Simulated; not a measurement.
## Electronic structure of C₂H₁₁NO₂Si₂ in real space

The calculation's input:

```
crystal:
  periodic: [false, false, false]
  atoms:
    - { symbol: Si, position_ang: [0.229963, -0.110809, 0.018311] }
    - { symbol: "N", position_ang: [0.734099, -0.194856, 1.708797] }
    - { symbol: C, position_ang: [-0.19875, -0.43513, 2.803299] }
    - { symbol: H, position_ang: [-1.112535, -0.916613, 2.434422] }
    - { symbol: H, position_ang: [0.251204, -1.09722, 3.558351] }
    - { symbol: H, position_ang: [-0.488222, 0.494259, 3.321002] }
    - { symbol: C, position_ang: [1.965983, 0.434109, 2.154052] }
    - { symbol: H, position_ang: [2.473995, -0.203747, 2.892487] }
    - { symbol: H, position_ang: [2.651555, 0.585139, 1.315136] }
    - { symbol: H, position_ang: [1.789407, 1.41415, 2.628028] }
    - { symbol: H, position_ang: [1.611275, 0.008353, -0.412095] }
    - { symbol: O, position_ang: [-0.700577, 1.151163, -0.474922] }
    - { symbol: Si, position_ang: [-2.225977, 1.528961, -1.008972] }
    - { symbol: H, position_ang: [-3.263873, 0.956851, -0.110232] }
    - { symbol: H, position_ang: [-2.345, 3.009169, -1.001568] }
    - { symbol: H, position_ang: [-2.452691, 1.02973, -2.38984] }
    - { symbol: O, position_ang: [-0.625689, -1.44927, -0.460446] }
    - { symbol: H, position_ang: [-0.245068, -2.28734, -0.155812] }
basis:
  gaussian: { orbitals: "6-31G*" }
hamiltonian:
  xc: b3lyp
relax:
  f_tol: 0.03
  max_steps: 50
output:
  orbitals: {}
```

Run with:

```sh
dft run input.yaml --threads 4 --pin off --max-ram 5120MiB --backend cpu --events-out ev --progress --plain --runs-dir out
```

The fields are those of the run's last geometry, not of the input's.

The calculation used RKS B3LYP/6-31G*.

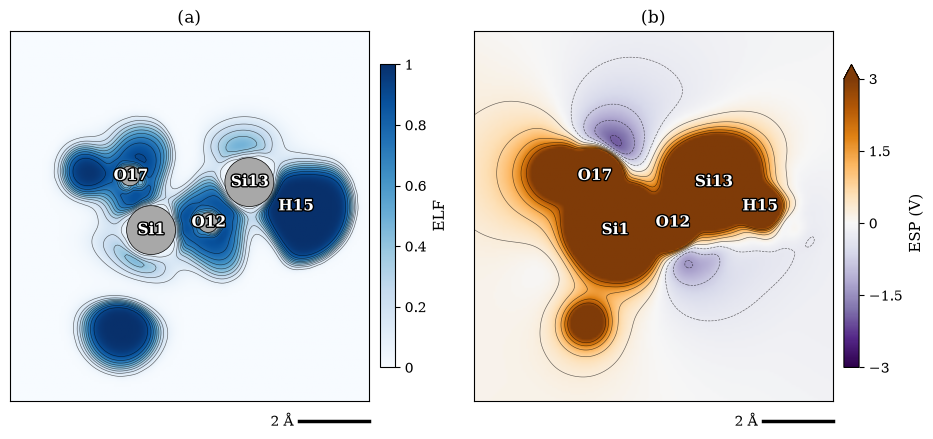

Figure 1. (a) electron localisation function; (b) electrostatic potential on the plane of atoms O12, Si13 and H15. Grey discs cover the atomic cores in the ELF map.

What does the map show?

Answer. The plane passes through Si, O and H nuclei.
Si–O (1.65 Å): the ELF peaks at about 0.85 between the atoms: a shared but strongly polarised pair.
Si–H (1.49 Å): the ELF climbs to about 1 towards the hydrogen, as it does in any bond to H.
The ELF also peaks beside O12 and O17, away from the bonds: lone-pair regions.
In this plane, outside the dense part of the molecule, the potential is most negative (−2.0 V) near O17.

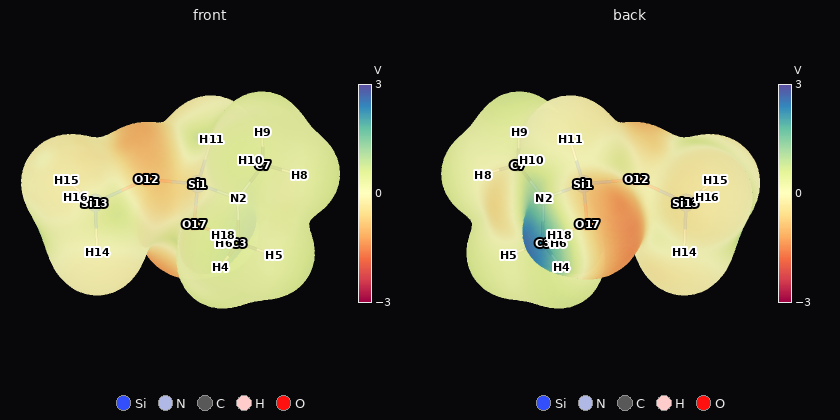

Figure 2. The electrostatic potential painted on the density surface at 0.002 e/bohr³, seen from the front and from behind; red is negative and blue positive.

Describe the electrostatic potential map.

Answer. The most negative region (about −1.5 V) lies over O17, the most positive (about +2.5 V) over H18. O17 is a likely acceptor of a hydrogen bond.

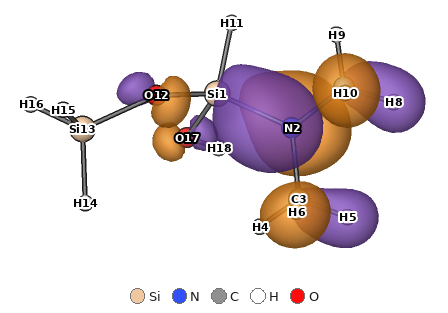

Figure 3. The HOMO at ±0.1 Å⁻³ᐟ² (orange and purple are the two phases), seen across its widest extent.

What is the character of this orbital?

Answer. By Hirshfeld shares it lies mainly on N2 (about 55 %), Si1 (about 10 %), C7 (about 10 %) and C3 (about 5 %). Its energy is −6.19 eV.

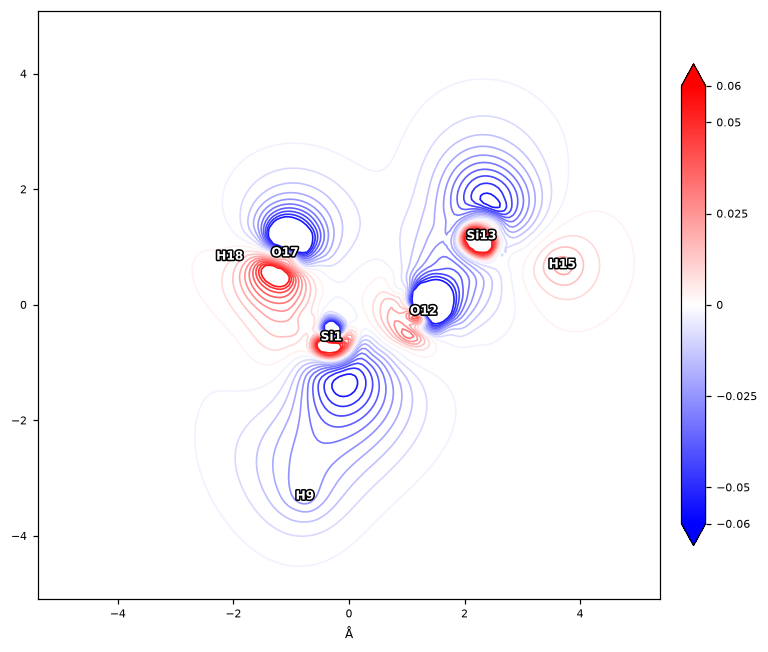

Figure 4. The HOMO−1 on the plane of atoms O12, Si1 and O17 (values in Å⁻³ᐟ²; the overall sign is arbitrary).

Describe this orbital and give its energy.

Answer. It lies mainly on O12 (about 30 %), Si13 (about 15 %), H14 (about 10 %), H16 (about 10 %), Si1 (about 10 %) and H11 (about 10 %). Its energy is −8.19 eV.

The B3LYP/6-31G* relaxation behind this (18 atoms in its input) took 32 s of wall time on 4 threads of Arm Neoverse V1, with a peak memory of 0.43 GiB. The host was shared, so the time is rough. The program was a development build.
